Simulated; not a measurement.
# Nudged elastic band of CH8FW (part 2 of 2)

CH8FW, multiplicity 2; UKS PBE/def2-SVP. It belongs to a series of runs on one base structure; here: band between the two ends.

Geometry of the input (Å):
```
W  0.5399  0.0023  0.6569
H  -1.3088  0.0063  1.2409
F  2.4196  0.0083  0.5687
H  -0.1231  1.5124  0.2374
H  -1.3668  -0.0049  0.4005
H  -0.1175  -1.5126  0.2460
H  -0.4563  -0.0003  -0.7437
C  0.1287  -0.0031  2.7690
H  -0.4295  -0.8715  3.1768
H  1.1748  -0.0603  3.1541
H  -0.3309  0.9234  3.1748
```

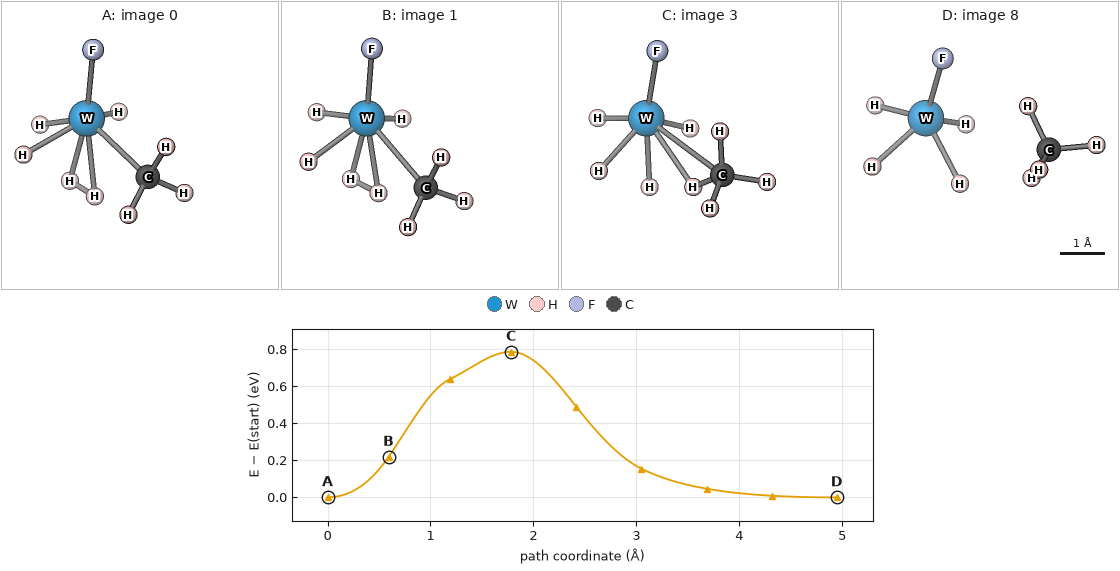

Figure 1. Images of the last band (counted from 0; ball-and-stick, seen at a tilt) above the energy along the path; the line is a cubic interpolation that uses the forces. The highest image is number 3, 0.787 eV above the start and 0.788 eV above the end (the climbing image); the end lies 0.001 eV below the start. The path is 4.95 Å long. The band converged in 18 iterations.

```
Total energy: -5701.81661202 eV, -209.5378956618 hartree
Atom 0 at     0.459958    -0.005903     0.326547 Å, force     0.002036     0.001024     0.000706 eV/Å
Atom 1 at    -0.734370     0.007777     1.872399 Å, force    -0.002414    -0.000342     0.000010 eV/Å
Atom 2 at     2.352976    -0.022708     0.684786 Å, force    -0.002782     0.000104     0.000358 eV/Å
Atom 3 at    -0.371643     1.466309     0.268043 Å, force     0.000308     0.000389    -0.000345 eV/Å
Atom 4 at    -1.292229     0.008945     0.435817 Å, force     0.001218    -0.000752     0.000190 eV/Å
Atom 5 at    -0.395632    -1.464314     0.271478 Å, force    -0.000911    -0.000360    -0.000157 eV/Å
Atom 6 at    -0.155478    -0.002275    -1.269891 Å, force    -0.000556    -0.000105    -0.000038 eV/Å
Atom 7 at    -0.049042     0.003521     2.824391 Å, force     0.008249     0.000251     0.001893 eV/Å
Atom 8 at    -0.377421    -0.906205     3.360188 Å, force    -0.002355    -0.000031    -0.001144 eV/Å
Atom 9 at     1.056239    -0.005044     2.750214 Å, force    -0.000416    -0.000146    -0.000291 eV/Å
Atom 10 at    -0.363257     0.919795     3.357532 Å, force    -0.002377    -0.000032    -0.001181 eV/Å
Dipole moment:     0.057459     0.001025     0.593638 e Å
this run last wrote the band of iteration 18 to [file]
```

The last band as extended XYZ (Å, eV, eV/Å):
```
11
Properties=species:S:1:pos:R:3:forces:R:3 image=0 energy=-5702.60351
W     0.5399    0.0023    0.6569    0.0068   0.0021   0.0139
H    -1.3088    0.0063    1.2409   -0.0118   0.0030   0.0078
F     2.4196    0.0083    0.5687   -0.0037   0.0007  -0.0012
H    -0.1231    1.5124    0.2374   -0.0004   0.0013  -0.0011
H    -1.3668   -0.0049    0.4005    0.0011  -0.0017  -0.0084
H    -0.1175   -1.5126    0.2460   -0.0018  -0.0008   0.0031
H    -0.4563   -0.0003   -0.7437    0.0017  -0.0010  -0.0129
C     0.1287   -0.0031    2.7690    0.0060   0.0001   0.0077
H    -0.4295   -0.8715    3.1768    0.0024  -0.0040  -0.0027
H     1.1748   -0.0603    3.1541   -0.0027  -0.0004  -0.0040
H    -0.3309    0.9234    3.1748    0.0024   0.0009  -0.0020
11
Properties=species:S:1:pos:R:3:forces:R:3 image=1 energy=-5702.38499
W     0.5728   -0.0058    0.5970    0.0479   0.0039   0.1861
H    -1.0841    0.0104    1.3947   -0.4246   0.0022  -0.5975
F     2.4448   -0.0222    0.3269   -0.0366  -0.0007   0.0246
H    -0.1932    1.5003    0.4031    0.1319   0.0440   0.0282
H    -1.2794    0.0114    0.5062   -0.1082  -0.0006   0.1767
H    -0.2200   -1.4979    0.4025    0.1284  -0.0461   0.0282
H    -0.2717    0.0023   -0.8924   -0.1844   0.0011   0.2620
C     0.0011    0.0003    2.7365    0.2073  -0.0004  -0.0625
H    -0.4648   -0.8966    3.2007    0.0402   0.0174  -0.1559
H     1.0799   -0.0046    3.0058    0.1604  -0.0027   0.2673
H    -0.4552    0.9022    3.2005    0.0377  -0.0182  -0.1571
11
Properties=species:S:1:pos:R:3:forces:R:3 image=2 energy=-5701.96527
W     0.5423   -0.0060    0.4834    0.0739   0.0029   0.1003
H    -0.8227    0.0085    1.7671   -0.0549  -0.0035  -0.0836
F     2.4502   -0.0220    0.2856    0.0377  -0.0012  -0.2409
H    -0.2840    1.4725    0.3870    0.0543   0.0051   0.0733
H    -1.2258    0.0092    0.4108    0.0350  -0.0027  -0.0009
H    -0.3080   -1.4709    0.3896    0.0504  -0.0054   0.0735
H    -0.1875   -0.0006   -1.0508   -0.0369  -0.0002   0.1328
C    -0.1098    0.0023    2.7780   -0.0272   0.0100  -0.0202
H    -0.4677   -0.9052    3.3009   -0.0546   0.0032  -0.0385
H     1.0009   -0.0026    2.8306   -0.0231  -0.0015   0.0399
H    -0.4576    0.9148    3.2993   -0.0545  -0.0066  -0.0357
11
Properties=species:S:1:pos:R:3:forces:R:3 image=3 energy=-5701.81655
W     0.4600   -0.0059    0.3265    0.0020   0.0010   0.0007
H    -0.7344    0.0078    1.8724   -0.0024  -0.0003   0.0000
F     2.3530   -0.0227    0.6848   -0.0028   0.0001   0.0004
H    -0.3716    1.4663    0.2680    0.0003   0.0004  -0.0003
H    -1.2922    0.0089    0.4358    0.0012  -0.0008   0.0002
H    -0.3956   -1.4643    0.2715   -0.0009  -0.0004  -0.0002
H    -0.1555   -0.0023   -1.2699   -0.0006  -0.0001   0.0000
C    -0.0490    0.0035    2.8244    0.0082   0.0003   0.0019
H    -0.3774   -0.9062    3.3602   -0.0024   0.0000  -0.0011
H     1.0562   -0.0050    2.7502   -0.0004  -0.0001  -0.0003
H    -0.3633    0.9198    3.3575   -0.0024   0.0000  -0.0012
11
Properties=species:S:1:pos:R:3:forces:R:3 image=4 energy=-5702.11309
W     0.3557   -0.0053    0.1007   -0.1232   0.0012  -0.2665
H    -0.6497    0.0075    1.9951    0.0999  -0.0010   0.1440
F     2.1370   -0.0217    0.7470   -0.2572   0.0030   0.0766
H    -0.4410    1.4854    0.1877   -0.0825   0.0224  -0.0968
H    -1.2902    0.0100    0.5741    0.0039  -0.0004   0.1630
H    -0.4676   -1.4812    0.1903   -0.0837  -0.0213  -0.0966
H     0.1299   -0.0044   -1.5851    0.3425  -0.0037  -0.3769
C    -0.0301    0.0032    2.9385    0.0238   0.0003   0.1391
H    -0.3463   -0.9083    3.4748    0.0347  -0.0024   0.1355
H     1.0635   -0.0062    2.7859    0.0069  -0.0002   0.0429
H    -0.3309    0.9211    3.4727    0.0348   0.0020   0.1356
11
Properties=species:S:1:pos:R:3:forces:R:3 image=5 energy=-5702.44884
W     0.3176   -0.0056   -0.0737   -0.0311   0.0003  -0.0838
H    -0.6163    0.0073    2.1385    0.0214   0.0000   0.0734
F     1.9878   -0.0196    0.7619   -0.0751   0.0009  -0.0148
H    -0.4937    1.4861   -0.0365   -0.0360   0.0004  -0.0995
H    -1.2507    0.0092    0.5693    0.0107  -0.0002   0.0106
H    -0.5198   -1.4828   -0.0326   -0.0362  -0.0002  -0.0992
H     0.4259   -0.0064   -1.7788    0.1076  -0.0010  -0.0911
C    -0.0521    0.0037    3.1023    0.0081   0.0000   0.0752
H    -0.3612   -0.9038    3.6509    0.0139   0.0022   0.0858
H     1.0385   -0.0057    2.9315    0.0030   0.0000   0.0576
H    -0.3459    0.9175    3.6488    0.0137  -0.0022   0.0857
11
Properties=species:S:1:pos:R:3:forces:R:3 image=6 energy=-5702.55708
W     0.3342   -0.0155   -0.1951   -0.0100  -0.0017  -0.0164
H    -0.6464    0.0037    2.3249   -0.0034  -0.0012   0.0325
F     1.9381   -0.0201    0.7438   -0.0079  -0.0009  -0.0080
H    -0.4688    1.4740   -0.3609    0.0023  -0.0048  -0.0527
H    -1.2126    0.0236    0.4945    0.0086   0.0026  -0.0121
H    -0.5006   -1.4934   -0.3157   -0.0002  -0.0036  -0.0363
H     0.5112    0.0204   -1.8949    0.0059   0.0107  -0.0255
C    -0.0868    0.0020    3.2861    0.0010  -0.0007   0.0263
H    -0.3758   -0.9015    3.8536    0.0022   0.0008   0.0339
H     1.0019   -0.0052    3.0966   -0.0018   0.0002   0.0243
H    -0.3644    0.9120    3.8487    0.0033  -0.0014   0.0339
11
Properties=species:S:1:pos:R:3:forces:R:3 image=7 energy=-5702.59537
W     0.3493   -0.0079   -0.3068    0.0027   0.0007  -0.0036
H    -0.7387    0.0054    2.5459   -0.0041  -0.0001   0.0116
F     1.9129   -0.0160    0.6926   -0.0040   0.0000  -0.0052
H    -0.4037    1.4822   -0.6368    0.0025  -0.0003  -0.0145
H    -1.1865    0.0179    0.4141    0.0009   0.0008  -0.0034
H    -0.4281   -1.4908   -0.6169    0.0026  -0.0007  -0.0138
H     0.5233    0.0038   -2.0044   -0.0009   0.0000  -0.0073
C    -0.1238    0.0020    3.4689   -0.0011  -0.0002   0.0094
H    -0.3737   -0.8967    4.0626    0.0015   0.0001   0.0109
H     0.9507   -0.0123    3.2082   -0.0018   0.0000   0.0051
H    -0.3515    0.9122    4.0541    0.0016  -0.0002   0.0108
11
Properties=species:S:1:pos:R:3:forces:R:3 image=8 energy=-5702.60434
W     0.3600    0.0002   -0.4166    0.0022  -0.0002  -0.0040
H    -0.9015    0.0010    2.8166   -0.0047  -0.0001  -0.0040
F     1.8799    0.0008    0.6460   -0.0021   0.0003   0.0031
H    -0.3245    1.4867   -0.8860    0.0007   0.0009  -0.0022
H    -1.1869    0.0249    0.2909    0.0015  -0.0016   0.0042
H    -0.3431   -1.4881   -0.8539   -0.0012   0.0003  -0.0011
H     0.5627   -0.0121   -2.1079   -0.0011   0.0001   0.0005
C    -0.1624   -0.0026    3.6412    0.0065   0.0008   0.0040
H    -0.3275   -0.8939    4.2747   -0.0007   0.0006   0.0000
H     0.8632   -0.0296    3.2276    0.0004  -0.0002  -0.0009
H    -0.2898    0.9126    4.2488   -0.0016  -0.0010   0.0004
```

Results in brief:

```json
{"quantity": "outcome", "value": "converged"}
{"quantity": "highest image above the start", "value": "0.787 eV"}
{"quantity": "highest image above the end", "value": "0.788 eV"}
{"quantity": "wall time", "value": "4.3 min (CPU time 16 min)"}
{"quantity": "peak memory", "value": "0.25 GiB"}
```

Whether the highest image is a saddle point, and of what order, was not checked.

Hardware: 4 threads of Arm Neoverse V2. The host was shared, and the program was a development build.
